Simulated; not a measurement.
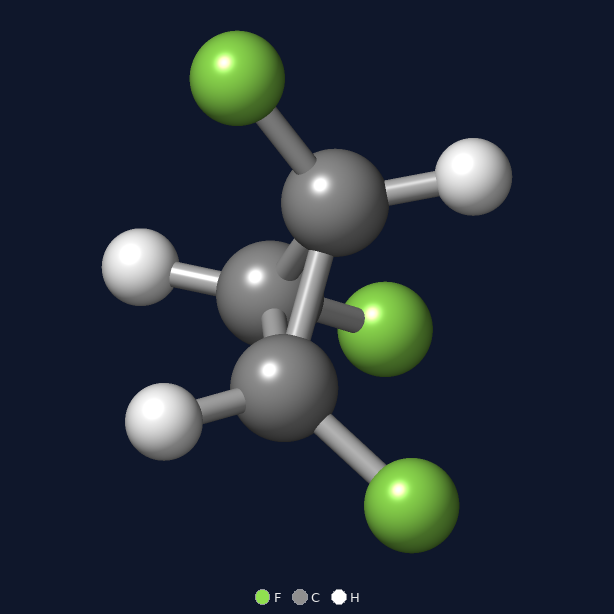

Simulated data, not a measurement (program: the program).

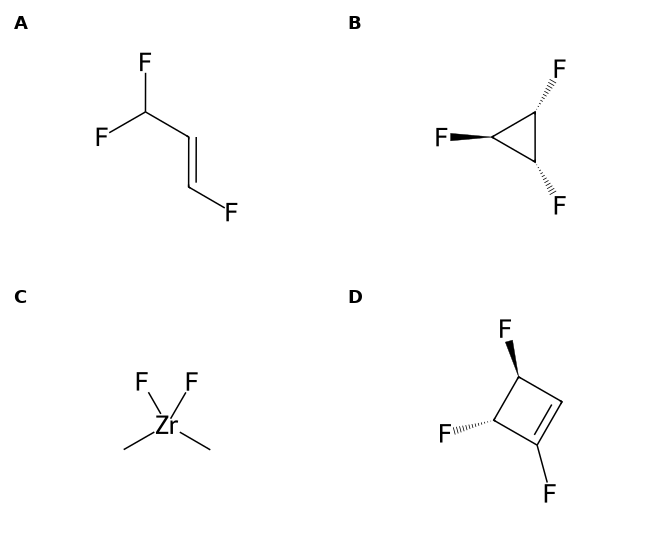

Which structural formula matches the 3D model?

B, `F[C@H]1[C@H](F)[C@H]1F`.

Run times: 4 timed runs behind this (inputs of 9 to 11 atoms) needed 7.5 to 44 s of wall time each, on 4 threads of Arm Neoverse V1 or Arm Neoverse V2. The hosts were shared, so the times are rough. The program was a development build.
